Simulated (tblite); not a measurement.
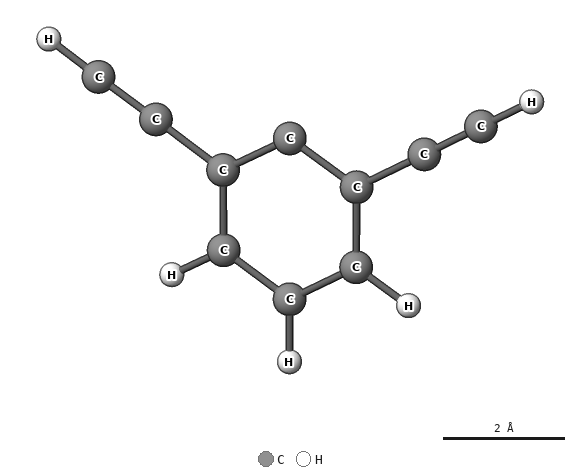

Starting structure of C10H5 (multiplicity 2). A ball-and-stick model, seen at a tilt.

Computed with GFN2-xTB geometry optimisation, gas phase in tblite 0.8.0.

```xyz
15

C     3.4814    1.4689    0.5074
C     2.4328    0.8954    0.3164
C     1.2156    0.1956    0.1127
C     0.0035    0.9078    0.1807
C    -1.2062    0.2375   -0.0124
C    -2.4339    0.9710    0.0628
C    -3.4570    1.5899    0.1333
C    -1.2078   -1.1226   -0.3055
C    -0.0051   -1.8338   -0.3889
C     1.1968   -1.1685   -0.1760
H     4.3861    1.9881    0.6687
H    -4.3722    2.1321    0.2029
H    -2.1592   -1.6473   -0.4639
H    -0.0114   -2.8949   -0.6183
H     2.1322   -1.7113   -0.2421
```

Q: What does the optimiser find from here?

A: The largest moves after the best rigid fit, 0.060 Å, are those of H11 and H12. By element the largest moves are H 0.060 Å, C 0.045 Å. Near-neighbour distances that change, for instance: C3–C4 1.407 → 1.370 Å, C4–C5 1.396 → 1.370 Å, C8–C9 1.400 → 1.382 Å, C8–H13 1.098 → 1.080 Å. Among the angles between lasting bonds that change: C3–C4–C5 119.8° → 125.0°, C4–C5–C6 119.3° → 122.8°, C4–C5–C8 120.0° → 117.0°. Over 34 geometry steps the energy falls by 11.4 kJ/mol. Cost: 0.17 s on 1 thread of Arm Neoverse V2, on a shared host.

Step by step:

```tsv
step	E − E(0), kJ/mol
0	0.00
1	-4.72
2	-6.51
3	-10.29
4	-10.80
5	-10.88
6	-11.17
7	-11.21
8	-11.24
9	-11.25
10	-11.26
11	-11.26
13	-11.27
14	-11.27
15	-11.28
16	-11.28
18	-11.28
19	-11.29
20	-11.30
21	-11.31
23	-11.32
24	-11.32
25	-11.33
26	-11.33
28	-11.34
29	-11.35
30	-11.35
31	-11.35
33	-11.35
34	-11.36
```

The structure at the end:

```xyz
15

C     3.4963    1.4426    0.4989
C     2.4457    0.8892    0.3242
C     1.2149    0.2233    0.1150
C     0.0045    0.8626    0.1820
C    -1.2126    0.2641   -0.0145
C    -2.4358    0.9701    0.0651
C    -3.4810    1.5567    0.1288
C    -1.2083   -1.1117   -0.3051
C    -0.0101   -1.7957   -0.3799
C     1.1957   -1.1522   -0.1763
H     4.4098    1.9345    0.6545
H    -4.3901    2.0764    0.1880
H    -2.1515   -1.6139   -0.4645
H    -0.0158   -2.8533   -0.6030
H     2.1339   -1.6849   -0.2354
```

The end point in the same view:

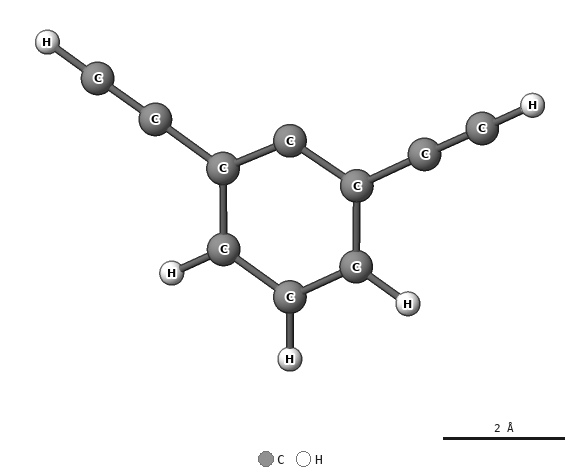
